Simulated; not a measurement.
# Energy cuts through the bands of the MXene Ti₃N₂Cl₂

The MXene sheet Ti₃N₂Cl₂, relaxed in the plane (a = 3.188 Å in the plane). On the left, the states along lines of the zone; on the right, cuts at fixed wave vector, each scaled to its own maximum. Taken from a PBE calculation by the program (a plane-wave cutoff of 420 eV and 12 × 12 × 1 k-points). Zero is the Fermi level.

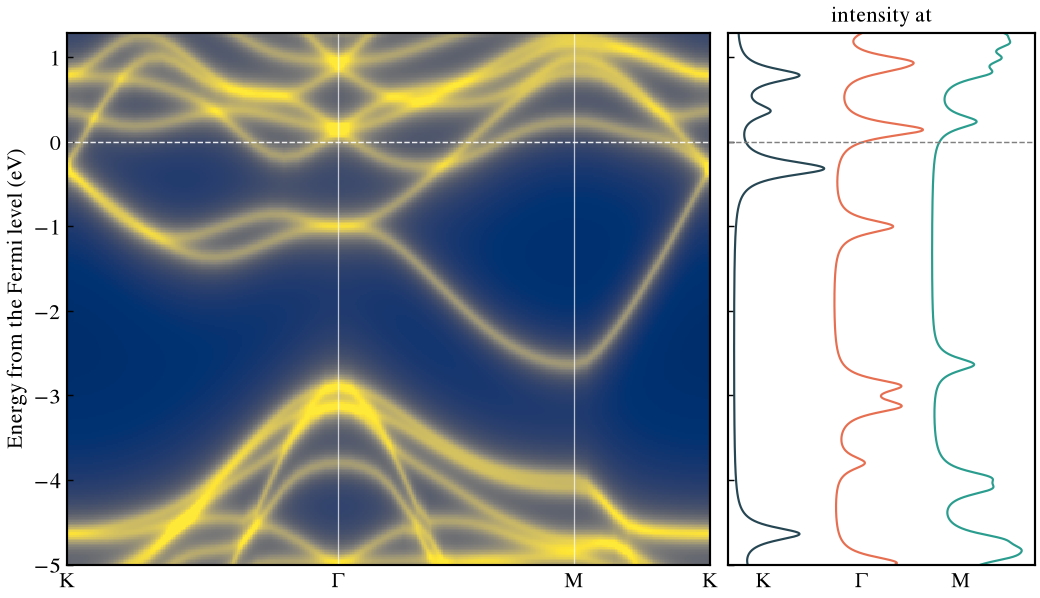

Bands cross the Fermi level on this path, so the sheet is a metal in this calculation. The curve at M has its uppermost filled peaks at −2.64, −4.00, −4.08 and −4.83 eV.

For this picture levels are drawn 200 meV wide (full width at half height), and joined by number between the computed points, so a crossing can look like a narrow gap; bright means much weight. Kohn–Sham levels stand in for the energies that photoemission would measure, and matrix elements, which fade or hide some bands in a real spectrum, are left out. Photoemission itself sees only the part below zero. The run ended without moments. A functional of this kind can miss a magnetic order and the gap that comes with it. Spin–orbit coupling is left out.

Measured cost: 14 s on 4 threads of Arm Neoverse V2, shared host (SCF, states at listed k-points, fields at the nuclei and DOS, PBE, spin-polarised, Ti3N2Cl2, 7 atoms, k-mesh 12×12×1, cutoff 420 eV).
